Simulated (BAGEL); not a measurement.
**ROHF/6-31G(d) (density fitting with cc-pvqz-jkfit, spherical functions) run of C2H5FNSi (SMILES C=C[Si](N)F)**

Aim: the energy change on altering one bond length of C2H5FNSi at ROHF/6-31G* (density fitting with cc-pvqz-jkfit, spherical functions), from 2 runs. 

Program for the calculation: BAGEL 1.2.2.

3 further runs of the same task are left out: 2 that didn't finish, 1 set aside as unsound or not needed.

## 1. The molecule

The species is C2H5FNSi (10 atoms), meant as a doublet with charge 0. SMILES: `C=C[Si](N)F`. The shape is that of a PBE0-D4/def2-TZVP optimisation. This is one conformer, not always the lowest.

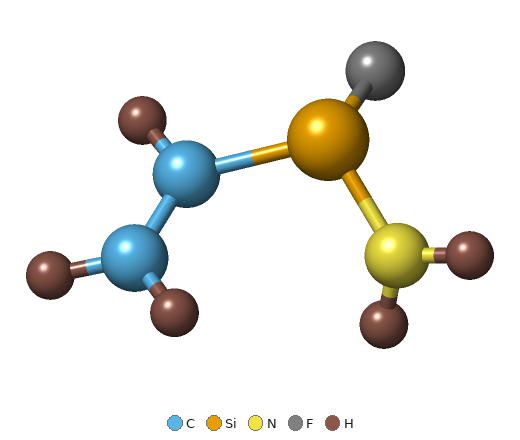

Viewed from a chosen angle; carbon blue, silicon amber, nitrogen yellow, fluorine grey, hydrogen brown.

## 2. A single-point energy at ROHF/6-31G(d) (density fitting with cc-pvqz-jkfit, spherical functions)

Contents of hf.json:

```json
{ "bagel": [

{
  "title": "molecule",
  "basis": "6-31gs.json",
  "df_basis": "cc-pvqz-jkfit",
  "angstrom": "true",
  "geometry": [
    { "atom": "C", "xyz": [   -0.738300,    1.181200,   -0.941900 ] },
    { "atom": "C", "xyz": [   -0.674200,   -0.150400,   -0.917000 ] },
    { "atom": "Si", "xyz": [    0.666000,   -1.076600,   -0.046200 ] },
    { "atom": "N", "xyz": [    1.160300,   -0.187000,    1.316700 ] },
    { "atom": "F", "xyz": [    0.086700,   -2.544300,    0.286300 ] },
    { "atom": "H", "xyz": [   -1.512500,    1.711600,   -1.489100 ] },
    { "atom": "H", "xyz": [   -0.013900,    1.795400,   -0.414600 ] },
    { "atom": "H", "xyz": [   -1.408300,   -0.721500,   -1.482200 ] },
    { "atom": "H", "xyz": [    2.016600,   -0.382500,    1.806100 ] },
    { "atom": "H", "xyz": [    0.500900,    0.322900,    1.884900 ] }
  ]
},
{ "title": "rohf", "nopen": 1 },
{ "title": "print", "file": "orbitals.molden", "orbitals": "true" }

]}
```

The basis set 6-31G* is read from a file made from the Basis Set Exchange's data (not shown).

Command:

```
$ BAGEL_NUM_THREADS=1 BAGEL hf.json > hf.out
```

What it wrote:

```text
* using 1 threads per process

  ===============================================================
  ===============================================================

  *** Geometry ***

  { "atom" : "C", "xyz" : [     -1.395185,      2.232144,     -1.779933 ] },
  { "atom" : "C", "xyz" : [     -1.274053,     -0.284215,     -1.732879 ] },
  { "atom" : "Si", "xyz" : [      1.258558,     -2.034479,     -0.087305 ] },
  { "atom" : "N", "xyz" : [      2.192649,     -0.353379,      2.488202 ] },
  { "atom" : "F", "xyz" : [      0.163839,     -4.808030,      0.541029 ] },
  { "atom" : "H", "xyz" : [     -2.858211,      3.234455,     -2.813991 ] },
  { "atom" : "H", "xyz" : [     -0.026267,      3.392814,     -0.783480 ] },
  { "atom" : "H", "xyz" : [     -2.661301,     -1.363437,     -2.800952 ] },
  { "atom" : "H", "xyz" : [      3.810822,     -0.722820,      3.413034 ] },
  { "atom" : "H", "xyz" : [      0.946564,      0.610193,      3.561945 ] },

  Number of auxiliary basis functions:      827

  Since a DF basis is specified, we compute 2- and 3-index integrals:
    o Being stored without compression. Storage requirement is 0.047 GB

  Number of basis functions:       84
  Number of electrons      :       47

    * METHOD: MOLECULE                             0.86

  *** Open-shell HF ***

  === Nuclear Repulsion ===
   219.1514215216

      * DIIS with orbital gradients will be used.

  === ROHF iteration (6-31gs.json) ===
      0       -521.18958698          0.04274422           0.34
      1       -521.39356189          0.02406742           0.34
      2       -521.44945722          0.01371787           0.33
      3       -521.47549673          0.00134423           0.35
      4       -521.47651519          0.00057865           0.35
      5       -521.47678007          0.00020831           0.36
      6       -521.47683930          0.00006372           0.35
      7       -521.47686564          0.00003016           0.36
      8       -521.47686768          0.00000701           0.35
      9       -521.47686942          0.00000289           0.37
     10       -521.47686945          0.00000140           0.37
     11       -521.47686949          0.00000046           0.37
     12       -521.47686947          0.00000020           0.38
     13       -521.47686948          0.00000007           0.38
     14       -521.47686948          0.00000003           0.38
     15       -521.47686948          0.00000002           0.38
     16       -521.47686949          0.00000000           0.39
    * SCF iteration converged.

    * S^2 (ROHF) is 0.7500

    * Permanent dipole moment:
           (   -0.129704,    -0.826589,    -0.268906) a.u.

    * METHOD: ROHF                                 6.50

    * METHOD: PRINT                                0.02

  ===============================================================
```

It took 7.5 s on 1 thread of Arm Neoverse V1, shared host; peak memory 0.18 GiB.

## 3. The distorted shape, same level

Contents of input.json:

```json
{ "bagel": [

{
  "title": "molecule",
  "basis": "6-31gs.json",
  "df_basis": "cc-pvqz-jkfit",
  "angstrom": true,
  "geometry": [
    { "atom": "C", "xyz": [   -1.140357,    1.459058,   -1.203138 ] },
    { "atom": "C", "xyz": [   -1.076257,    0.127458,   -1.178238 ] },
    { "atom": "Si", "xyz": [    0.666000,   -1.076600,   -0.046200 ] },
    { "atom": "N", "xyz": [    1.160300,   -0.187000,    1.316700 ] },
    { "atom": "F", "xyz": [    0.086700,   -2.544300,    0.286300 ] },
    { "atom": "H", "xyz": [   -1.914557,    1.989458,   -1.750338 ] },
    { "atom": "H", "xyz": [   -0.415957,    2.073258,   -0.675838 ] },
    { "atom": "H", "xyz": [   -1.810357,   -0.443642,   -1.743438 ] },
    { "atom": "H", "xyz": [    2.016600,   -0.382500,    1.806100 ] },
    { "atom": "H", "xyz": [    0.500900,    0.322900,    1.884900 ] }
  ]
},
{ "title": "rohf", "nopen": 1 },
{ "title": "print", "file": "orbitals.molden", "orbitals": true }

]}
```

The basis set 6-31G* is read from a file made from the Basis Set Exchange's data (not shown).

Command:

```
$ BAGEL_NUM_THREADS=1 BAGEL input.json > input.out
```

What it wrote:

```text
* using 1 threads per process

  ===============================================================
  ===============================================================

  *** Geometry ***

  { "atom" : "C", "xyz" : [     -2.154962,      2.757220,     -2.273601 ] },
  { "atom" : "C", "xyz" : [     -2.033831,      0.240861,     -2.226547 ] },
  { "atom" : "Si", "xyz" : [      1.258558,     -2.034479,     -0.087305 ] },
  { "atom" : "N", "xyz" : [      2.192649,     -0.353379,      2.488202 ] },
  { "atom" : "F", "xyz" : [      0.163839,     -4.808030,      0.541029 ] },
  { "atom" : "H", "xyz" : [     -3.617988,      3.759531,     -3.307659 ] },
  { "atom" : "H", "xyz" : [     -0.786045,      3.917890,     -1.277149 ] },
  { "atom" : "H", "xyz" : [     -3.421079,     -0.838362,     -3.294620 ] },
  { "atom" : "H", "xyz" : [      3.810822,     -0.722820,      3.413034 ] },
  { "atom" : "H", "xyz" : [      0.946564,      0.610193,      3.561945 ] },

  Number of auxiliary basis functions:      827

  Since a DF basis is specified, we compute 2- and 3-index integrals:
    o Being stored without compression. Storage requirement is 0.047 GB

  Number of basis functions:       84
  Number of electrons      :       47

    * METHOD: MOLECULE                             0.88

  *** Open-shell HF ***

  === Nuclear Repulsion ===
   204.5407543923

      * DIIS with orbital gradients will be used.

  === ROHF iteration (6-31gs.json) ===
      0       -521.12151298          0.04348713           0.38
      1       -521.32718614          0.02489402           0.37
      2       -521.38746634          0.01439869           0.37
      3       -521.41675953          0.00151557           0.36
      4       -521.41883662          0.00081035           0.37
      5       -521.41961587          0.00042330           0.36
      6       -521.41988895          0.00011385           0.36
      7       -521.42001151          0.00005202           0.37
      8       -521.42002462          0.00001662           0.36
      9       -521.42002720          0.00000590           0.36
     10       -521.42002634          0.00000251           0.36
     11       -521.42002716          0.00000112           0.36
     12       -521.42002705          0.00000022           0.36
     13       -521.42002723          0.00000010           0.36
     14       -521.42002724          0.00000005           0.36
     15       -521.42002725          0.00000002           0.37
     16       -521.42002725          0.00000001           0.37
    * SCF iteration converged.

    * S^2 (ROHF) is 0.7500

    * Permanent dipole moment:
           (   -0.482653,    -0.508260,    -0.527302) a.u.

    * METHOD: ROHF                                 6.56

    * METHOD: PRINT                                0.02

  ===============================================================
```

Run time: 7.8 s. Hardware: 1 thread of Arm Neoverse V1, shared host; peak memory 0.18 GiB.

## 4. Summary of results

At ROHF/6-31G* (density fitting with cc-pvqz-jkfit, spherical functions):

```
                                                          quantity          value
                                         first shape: total energy  -521.47687 Eh
                                        first shape: dipole moment         2.23 D
                                                 first shape: ⟨S²⟩          0.750
                                     distorted shape: total energy  -521.42003 Eh
                                    distorted shape: dipole moment         2.23 D
                                             distorted shape: ⟨S²⟩          0.750
energy change with the C2–Si3 bond stretched from 1.847 to 2.401 Å       1.547 eV
```

With the C2–Si3 bond stretched from 1.847 to 2.401 Å the energy rises by 1.55 eV (36 kcal/mol). The first shape isn't relaxed at this level, so the change isn't measured from a minimum.
